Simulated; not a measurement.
# States layer by layer in Nb(210)

The density of states of Nb(210), projected onto the atoms of each layer (PBE, 18 × 8 k-points in the plane). Symbols along the top name the layers, the dashed line is the Fermi level. The brightest or darkest 1 % of values share one colour.

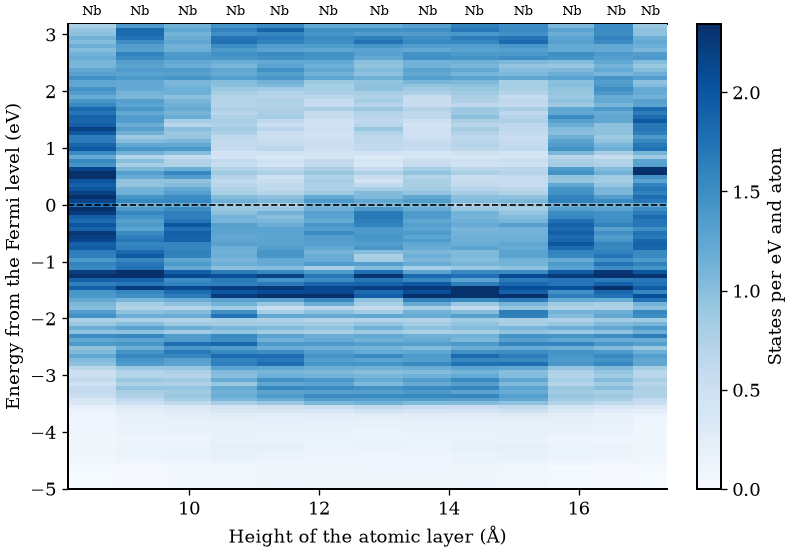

Within 1 eV of the Fermi level the lowest layer holds 2.00 states per eV and atom, the topmost 1.61 and the middle one 1.01. Of the filled states down to −5 eV, those at the surface spread less (root-mean-square width 1.01 eV) than those in the middle (1.14 eV), as atoms with fewer neighbours have narrower bands. Near the lower face the layers keep the bulk's spacing, near the upper one they are relaxed. Only some of the empty bands were computed, so the map stops below the last of them and may lack states near its top.

Run time: 98 s on 4 threads of Intel Xeon 6975P-C (Granite Rapids), shared host (SCF and DOS, PBE, Nb, 13 atoms, k-mesh 18×8×1, cutoff 420 eV).
